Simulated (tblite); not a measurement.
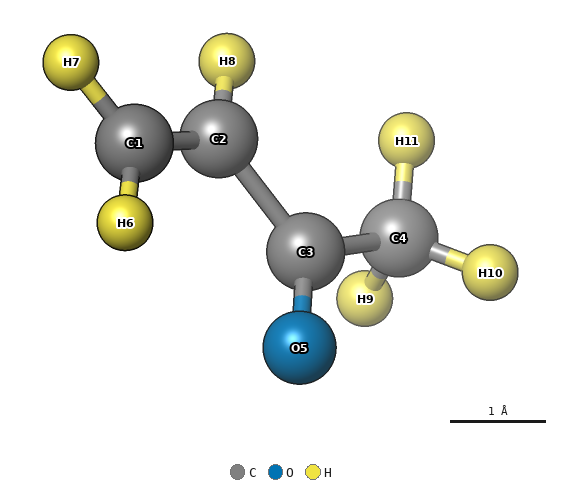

The structure as given in the input (ball-and-stick view, seen at a tilt; atoms are numbered from 1 in the order of the input). Bond lengths as drawn: C–C 1.32 to 1.52 Å, C–H 1.06 to 1.12 Å and C–O 1.24 Å.

**Run report: C4H6O, geometry relaxation (part 1 of 3)**

- system: C4H6O (methyl vinyl ketone)
- method: GFN2-xTB geometry optimisation, gas phase (tblite 0.8.0)

### Input file
```
{"job": {"kind": "relax", "xc": "GFN2-xTB", "basis": "xTB"}, "charge": 0, "multiplicity": 1}
C     -2.011800     0.006500     0.279500
C     -0.843300    -0.165300    -0.310500
C      0.439700     0.198800     0.425400
C      1.716600    -0.019200    -0.324500
O      0.398900     0.672200     1.568900
H     -2.132500     0.442800     1.269400
H     -2.941900    -0.258000    -0.240100
H     -0.733000    -0.596300    -1.271900
H      2.220300    -0.920400     0.116900
H      2.351700     0.841600    -0.185400
H      1.546000    -0.197400    -1.379600
```

The first line tells a small driver script what to run in tblite; the rest is the geometry in Å.

Hardware: 1 CPU thread, shared host.

Command:
```bash
OMP_NUM_THREADS=1 python <driver script> task.json out
```

### The program's output
```
step      E/eV     max force
  0    -425.41278    2.175
  1    -425.47903    2.234
  2    -425.50912    0.439
  3    -425.51451    0.152
  4    -425.51731    0.159
  5    -425.51859    0.150
  6    -425.51917    0.071
  7    -425.51966    0.074
  8    -425.52001    0.045
  9    -425.52014    0.041
 10    -425.52037    0.054
 11    -425.52062    0.078
 12    -425.52086    0.057
 13    -425.52100    0.032
 14    -425.52108    0.024
 15    -425.52117    0.046
 16    -425.52129    0.047
 17    -425.52142    0.034
 18    -425.52155    0.044
 19    -425.52173    0.061
 20    -425.52203    0.104
 21    -425.52251    0.125
 22    -425.52318    0.102
 23    -425.52405    0.084
 24    -425.52520    0.103
 25    -425.52721    0.230
 26    -425.53054    0.410
 27    -425.53268    0.345
 28    -425.53571    0.323
 29    -425.53952    0.137
 30    -425.54191    0.117
 31    -425.54533    0.197
 32    -425.54694    0.197
 33    -425.54902    0.151
 34    -425.55128    0.092
 35    -425.55193    0.097
 36    -425.55252    0.105
 37    -425.55313    0.086
 38    -425.55374    0.085
 39    -425.55429    0.065
 40    -425.55458    0.059
 41    -425.55483    0.046
 42    -425.55502    0.039
 43    -425.55520    0.031
 44    -425.55528    0.026
 45    -425.55532    0.017
 46    -425.55535    0.018
 47    -425.55538    0.011
 48    -425.55540    0.011
 49    -425.55541    0.008
```

### Trajectory as extended XYZ (Å, eV, eV/Å), 50 frames, from step=0 to step=49
```
11
Properties=species:S:1:pos:R:3:forces:R:3 step=0 energy=-425.41278
C    -2.0118    0.0065    0.2795   -1.0640   0.0130  -0.1800
C    -0.8433   -0.1653   -0.3105    1.2250   0.4110   1.3980
C     0.4397    0.1988    0.4254   -1.2270   0.7300   1.3820
C     1.7166   -0.0192   -0.3245    0.1840  -0.9000   0.3950
O     0.3989    0.6722    1.5689    0.1880  -0.8690  -1.9850
H    -2.1325    0.4428    1.2694    0.2690  -0.1720  -0.3410
H    -2.9419   -0.2580   -0.2401    0.4360   0.1310   0.3210
H    -0.7330   -0.5963   -1.2719    0.0220  -0.2280  -0.6260
H     2.2203   -0.9204    0.1169   -0.3190   0.7990  -0.3770
H     2.3517    0.8416   -0.1854    0.2840   0.0990   0.0620
H     1.5460   -0.1974   -1.3796    0.0020  -0.0130  -0.0480
11
Properties=species:S:1:pos:R:3:forces:R:3 step=1 energy=-425.47903
C    -2.0270    0.0067    0.2769    0.5500   0.0340  -0.2580
C    -0.8258   -0.1594   -0.2905   -0.4350  -0.0590   0.3460
C     0.4222    0.2092    0.4451   -0.0480  -0.8000  -2.0850
C     1.7193   -0.0321   -0.3189   -0.2100   0.0260   0.1060
O     0.4016    0.6598    1.5406    0.0190   0.7250   1.7930
H    -2.1286    0.4404    1.2645    0.1220  -0.0940  -0.1720
H    -2.9357   -0.2561   -0.2355   -0.0480  -0.0240   0.0050
H    -0.7327   -0.5995   -1.2808    0.0370   0.1460   0.2350
H     2.2158   -0.9090    0.1116   -0.0620   0.2460  -0.1040
H     2.3558    0.8430   -0.1845    0.0600  -0.1810   0.0270
H     1.5461   -0.1975   -1.3803    0.0150  -0.0180   0.1050
11
Properties=species:S:1:pos:R:3:forces:R:3 step=2 energy=-425.50912
C    -2.0241    0.0071    0.2740    0.1280   0.0970   0.0040
C    -0.8272   -0.1590   -0.2841   -0.1330  -0.2270  -0.1790
C     0.4189    0.2032    0.4282    0.0420   0.1710   0.3690
C     1.7177   -0.0339   -0.3170   -0.2270   0.1860  -0.0770
O     0.4022    0.6648    1.5533    0.0410  -0.1660  -0.4040
H    -2.1268    0.4391    1.2621    0.1140  -0.0780  -0.1500
H    -2.9351   -0.2561   -0.2347   -0.0250  -0.0260  -0.0130
H    -0.7323   -0.5987   -1.2800    0.0160   0.1820   0.3360
H     2.2144   -0.9049    0.1097    0.0050   0.0910  -0.0160
H     2.3570    0.8415   -0.1841    0.0070  -0.2020   0.0430
H     1.5462   -0.1977   -1.3794    0.0320  -0.0280   0.0870
11
Properties=species:S:1:pos:R:3:forces:R:3 step=3 energy=-425.51451
C    -2.0216    0.0083    0.2738   -0.1100   0.0360  -0.0590
C    -0.8297   -0.1620   -0.2863    0.0950  -0.0920   0.0510
C     0.4198    0.2042    0.4300   -0.0760   0.0400   0.0550
C     1.7146   -0.0313   -0.3179   -0.1210   0.0490  -0.0070
O     0.4027    0.6638    1.5509    0.0300  -0.0530  -0.1270
H    -2.1254    0.4381    1.2602    0.1180  -0.0450  -0.0840
H    -2.9356   -0.2564   -0.2350    0.0410   0.0010   0.0300
H    -0.7321   -0.5962   -1.2754    0.0250   0.0780   0.1180
H     2.2145   -0.9037    0.1095   -0.0410   0.1390  -0.0410
H     2.3570    0.8388   -0.1836    0.0330  -0.1290   0.0420
H     1.5466   -0.1981   -1.3782    0.0070  -0.0240   0.0220
11
Properties=species:S:1:pos:R:3:forces:R:3 step=4 energy=-425.51731
C    -2.0226    0.0095    0.2723    0.0170  -0.0050  -0.0910
C    -0.8288   -0.1649   -0.2853   -0.0240  -0.0090   0.1570
C     0.4181    0.2047    0.4300   -0.0460  -0.0290  -0.0760
C     1.7109   -0.0296   -0.3182   -0.0500   0.0090  -0.0110
O     0.4035    0.6629    1.5488    0.0080   0.0320   0.0720
H    -2.1223    0.4366    1.2575    0.0930  -0.0070  -0.0100
H    -2.9349   -0.2565   -0.2344   -0.0140  -0.0080  -0.0050
H    -0.7314   -0.5936   -1.2713    0.0410   0.0030  -0.0260
H     2.2136   -0.9000    0.1084   -0.0490   0.0950  -0.0200
H     2.3579    0.8350   -0.1825    0.0370  -0.0650   0.0390
H     1.5469   -0.1988   -1.3772   -0.0130  -0.0180  -0.0270
11
Properties=species:S:1:pos:R:3:forces:R:3 step=5 energy=-425.51859
C    -2.0222    0.0103    0.2696   -0.0950   0.0050   0.0220
C    -0.8293   -0.1670   -0.2817    0.0660  -0.0300  -0.0050
C     0.4162    0.2049    0.4294   -0.0010  -0.0330  -0.0590
C     1.7074   -0.0284   -0.3187   -0.0080   0.0060  -0.0290
O     0.4043    0.6626    1.5479   -0.0030   0.0640   0.1360
H    -2.1186    0.4355    1.2554    0.0670   0.0100   0.0130
H    -2.9349   -0.2568   -0.2342   -0.0290  -0.0080  -0.0230
H    -0.7303   -0.5919   -1.2690    0.0430  -0.0160  -0.0400
H     2.2121   -0.8958    0.1073   -0.0420   0.0270   0.0090
H     2.3591    0.8314   -0.1811    0.0290  -0.0130   0.0310
H     1.5469   -0.1995   -1.3770   -0.0270  -0.0100  -0.0550
11
Properties=species:S:1:pos:R:3:forces:R:3 step=6 energy=-425.51917
C    -2.0235    0.0108    0.2691    0.0130  -0.0190  -0.0120
C    -0.8285   -0.1685   -0.2808   -0.0330  -0.0090   0.0100
C     0.4156    0.2049    0.4292    0.0110   0.0070   0.0380
C     1.7059   -0.0276   -0.3194    0.0110   0.0050  -0.0260
O     0.4045    0.6631    1.5489   -0.0050   0.0270   0.0470
H    -2.1160    0.4352    1.2548    0.0470   0.0210   0.0350
H    -2.9354   -0.2571   -0.2345   -0.0410  -0.0060  -0.0280
H    -0.7291   -0.5913   -1.2685    0.0430  -0.0270  -0.0490
H     2.2109   -0.8938    0.1071   -0.0390  -0.0030   0.0160
H     2.3601    0.8297   -0.1800    0.0220   0.0060   0.0220
H     1.5465   -0.2000   -1.3777   -0.0300  -0.0010  -0.0530
11
Properties=species:S:1:pos:R:3:forces:R:3 step=7 energy=-425.51966
C    -2.0242    0.0107    0.2684    0.0260  -0.0210   0.0030
C    -0.8286   -0.1697   -0.2799   -0.0330  -0.0100  -0.0210
C     0.4153    0.2050    0.4300    0.0070   0.0270   0.0690
C     1.7049   -0.0270   -0.3204    0.0080   0.0100  -0.0160
O     0.4046    0.6639    1.5503   -0.0030   0.0010  -0.0160
H    -2.1133    0.4353    1.2550    0.0300   0.0130   0.0170
H    -2.9365   -0.2574   -0.2353   -0.0270   0.0020  -0.0150
H    -0.7275   -0.5914   -1.2690    0.0370  -0.0200  -0.0180
H     2.2092   -0.8924    0.1072   -0.0330  -0.0260   0.0150
H     2.3611    0.8285   -0.1788    0.0130   0.0130   0.0080
H     1.5456   -0.2003   -1.3793   -0.0260   0.0100  -0.0270
11
Properties=species:S:1:pos:R:3:forces:R:3 step=8 energy=-425.52001
C    -2.0247    0.0103    0.2680    0.0230  -0.0210   0.0050
C    -0.8289   -0.1710   -0.2797   -0.0110  -0.0030  -0.0230
C     0.4152    0.2055    0.4315   -0.0040   0.0230   0.0350
C     1.7043   -0.0262   -0.3216    0.0000   0.0090   0.0050
O     0.4047    0.6648    1.5516   -0.0020  -0.0100  -0.0380
H    -2.1103    0.4357    1.2554    0.0160   0.0000  -0.0080
H    -2.9379   -0.2575   -0.2361   -0.0010   0.0130   0.0070
H    -0.7253   -0.5919   -1.2698    0.0280  -0.0120   0.0100
H     2.2071   -0.8918    0.1076   -0.0310  -0.0320   0.0050
H     2.3623    0.8278   -0.1777    0.0030   0.0110  -0.0070
H     1.5443   -0.2004   -1.3811   -0.0190   0.0220   0.0080
11
Properties=species:S:1:pos:R:3:forces:R:3 step=9 energy=-425.52014
C    -2.0246    0.0097    0.2680    0.0140  -0.0170   0.0030
C    -0.8290   -0.1715   -0.2800    0.0060   0.0010  -0.0140
C     0.4150    0.2059    0.4322   -0.0070   0.0120  -0.0020
C     1.7040   -0.0258   -0.3219   -0.0040   0.0050   0.0130
O     0.4046    0.6652    1.5519   -0.0040  -0.0050  -0.0230
H    -2.1089    0.4359    1.2554    0.0110  -0.0050  -0.0160
H    -2.9384   -0.2573   -0.2363    0.0090   0.0150   0.0160
H    -0.7239   -0.5924   -1.2700    0.0230  -0.0110   0.0150
H     2.2058   -0.8921    0.1078   -0.0310  -0.0270  -0.0020
H     2.3628    0.8277   -0.1774   -0.0010   0.0060  -0.0110
H     1.5435   -0.2000   -1.3817   -0.0150   0.0260   0.0210
11
Properties=species:S:1:pos:R:3:forces:R:3 step=10 energy=-425.52037
C    -2.0243    0.0085    0.2679    0.0010  -0.0070  -0.0020
C    -0.8291   -0.1723   -0.2805    0.0300   0.0060   0.0030
C     0.4147    0.2066    0.4329   -0.0060  -0.0060  -0.0530
C     1.7036   -0.0251   -0.3221   -0.0080  -0.0020   0.0210
O     0.4044    0.6658    1.5522   -0.0100   0.0080   0.0060
H    -2.1063    0.4360    1.2552    0.0050  -0.0100  -0.0200
H    -2.9390   -0.2567   -0.2363    0.0180   0.0130   0.0240
H    -0.7213   -0.5933   -1.2701    0.0130  -0.0110   0.0130
H     2.2028   -0.8931    0.1081   -0.0290  -0.0140  -0.0130
H     2.3636    0.8277   -0.1771   -0.0060  -0.0050  -0.0120
H     1.5418   -0.1988   -1.3821   -0.0080   0.0280   0.0330
11
Properties=species:S:1:pos:R:3:forces:R:3 step=11 energy=-425.52062
C    -2.0236    0.0068    0.2678   -0.0060   0.0070  -0.0080
C    -0.8287   -0.1730   -0.2812    0.0440   0.0070   0.0150
C     0.4142    0.2076    0.4332   -0.0010  -0.0160  -0.0760
C     1.7028   -0.0242   -0.3220   -0.0080  -0.0070   0.0210
O     0.4039    0.6665    1.5522   -0.0170   0.0190   0.0280
H    -2.1032    0.4360    1.2545   -0.0020  -0.0120  -0.0160
H    -2.9395   -0.2557   -0.2357    0.0210   0.0060   0.0260
H    -0.7178   -0.5948   -1.2699    0.0020  -0.0120   0.0070
H     2.1987   -0.8946    0.1082   -0.0230  -0.0010  -0.0220
H     2.3645    0.8275   -0.1770   -0.0090  -0.0160  -0.0080
H     1.5395   -0.1967   -1.3819   -0.0010   0.0270   0.0330
11
Properties=species:S:1:pos:R:3:forces:R:3 step=12 energy=-425.52086
C    -2.0226    0.0052    0.2675   -0.0030   0.0210  -0.0120
C    -0.8278   -0.1738   -0.2818    0.0370   0.0030   0.0150
C     0.4136    0.2086    0.4329    0.0050  -0.0140  -0.0550
C     1.7020   -0.0234   -0.3215   -0.0050  -0.0080   0.0120
O     0.4031    0.6673    1.5520   -0.0220   0.0240   0.0310
H    -2.1000    0.4357    1.2535   -0.0070  -0.0100  -0.0040
H    -2.9396   -0.2546   -0.2347    0.0160  -0.0060   0.0190
H    -0.7142   -0.5965   -1.2695   -0.0090  -0.0140  -0.0020
H     2.1939   -0.8964    0.1078   -0.0120   0.0050  -0.0250
H     2.3652    0.8272   -0.1771   -0.0050  -0.0210   0.0020
H     1.5372   -0.1940   -1.3811    0.0040   0.0210   0.0180
11
Properties=species:S:1:pos:R:3:forces:R:3 step=13 energy=-425.52100
C    -2.0218    0.0047    0.2671    0.0050   0.0240  -0.0100
C    -0.8269   -0.1741   -0.2820    0.0170  -0.0020   0.0060
C     0.4135    0.2092    0.4324    0.0060  -0.0030  -0.0110
C     1.7014   -0.0231   -0.3209   -0.0020  -0.0050   0.0020
O     0.4023    0.6680    1.5518   -0.0210   0.0200   0.0140
H    -2.0984    0.4354    1.2528   -0.0070  -0.0040   0.0060
H    -2.9393   -0.2541   -0.2337    0.0090  -0.0130   0.0090
H    -0.7124   -0.5976   -1.2692   -0.0130  -0.0130  -0.0060
H     2.1912   -0.8974    0.1072   -0.0010   0.0000  -0.0200
H     2.3654    0.8266   -0.1772    0.0020  -0.0180   0.0110
H     1.5360   -0.1921   -1.3803    0.0040   0.0140   0.0000
11
Properties=species:S:1:pos:R:3:forces:R:3 step=14 energy=-425.52108
C    -2.0212    0.0050    0.2668    0.0100   0.0200  -0.0050
C    -0.8262   -0.1744   -0.2820   -0.0020  -0.0060  -0.0040
C     0.4135    0.2096    0.4321    0.0030   0.0070   0.0230
C     1.7011   -0.0230   -0.3206    0.0010   0.0000  -0.0040
O     0.4015    0.6686    1.5517   -0.0160   0.0150  -0.0040
H    -2.0979    0.4351    1.2526   -0.0050   0.0010   0.0090
H    -2.9390   -0.2541   -0.2330    0.0050  -0.0160   0.0010
H    -0.7118   -0.5985   -1.2690   -0.0120  -0.0120  -0.0050
H     2.1898   -0.8980    0.1065    0.0050  -0.0080  -0.0150
H     2.3655    0.8259   -0.1770    0.0090  -0.0110   0.0170
H     1.5355   -0.1908   -1.3798    0.0020   0.0100  -0.0130
11
Properties=species:S:1:pos:R:3:forces:R:3 step=15 energy=-425.52117
C    -2.0204    0.0057    0.2663    0.0100   0.0100   0.0020
C    -0.8253   -0.1747   -0.2821   -0.0200  -0.0070  -0.0110
C     0.4136    0.2100    0.4320   -0.0030   0.0130   0.0440
C     1.7008   -0.0230   -0.3203    0.0030   0.0030  -0.0080
O     0.4003    0.6696    1.5517   -0.0080   0.0090  -0.0210
H    -2.0975    0.4348    1.2525   -0.0020   0.0060   0.0080
H    -2.9384   -0.2544   -0.2323    0.0030  -0.0150  -0.0060
H    -0.7115   -0.5996   -1.2690   -0.0100  -0.0080   0.0000
H     2.1886   -0.8988    0.1054    0.0100  -0.0160  -0.0090
H     2.3659    0.8250   -0.1765    0.0170  -0.0040   0.0210
H     1.5350   -0.1893   -1.3795   -0.0010   0.0080  -0.0200
11
Properties=species:S:1:pos:R:3:forces:R:3 step=16 energy=-425.52129
C    -2.0195    0.0067    0.2657    0.0040  -0.0050   0.0100
C    -0.8245   -0.1753   -0.2824   -0.0310  -0.0040  -0.0120
C     0.4135    0.2106    0.4324   -0.0090   0.0140   0.0440
C     1.7004   -0.0228   -0.3201    0.0050   0.0050  -0.0070
O     0.3985    0.6714    1.5516    0.0030   0.0040  -0.0320
H    -2.0967    0.4345    1.2525    0.0020   0.0120   0.0030
H    -2.9377   -0.2552   -0.2314    0.0010  -0.0120  -0.0120
H    -0.7111   -0.6013   -1.2690   -0.0070  -0.0040   0.0070
H     2.1869   -0.9001    0.1037    0.0120  -0.0200  -0.0060
H     2.3667    0.8237   -0.1753    0.0220   0.0030   0.0250
H     1.5343   -0.1870   -1.3796   -0.0020   0.0070  -0.0190
```

The GFN2-xTB geometry optimisation behind this (11 atoms in its input) needed 0.27 s on one thread of Arm Neoverse V1. The machine was shared with other jobs.
